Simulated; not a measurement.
# Amorphous Ge₂Sb₂Te₅ with 3 at. % C: density of states by PBE and r²SCAN

Amorphous Ge₂Sb₂Te₅ with 3 at. % C. The cell has 74 atoms. It was melted and quenched with a machine-learned potential, then relaxed with PBE. The same atoms were then run with PBE and r²SCAN, each at the Γ point alone. Each curve has its zero at its own highest filled level.

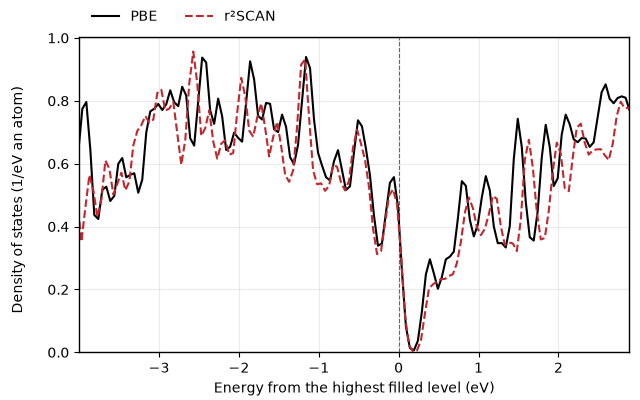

```
functional  gap (eV)
       PBE      0.35
    r²SCAN      0.38
```

From PBE to r²SCAN the gap grows by 0.03 eV, from 0.35 to 0.38 eV. Spin–orbit coupling is left out.

Unless a measurement is named, the values are calculated.

Wall times of the underlying runs (SCF and DOS, Ge8Sb8Te20C, 74 atoms, k-mesh 1×1×1), all on 4 threads of Arm Neoverse V2, shared host:

| level | cutoff | wall time |
| --- | --- | --- |
| PBE+D3(BJ) | 420 eV | 39 s |
| r2SCAN+D3(BJ) | 500 eV | 92 s |
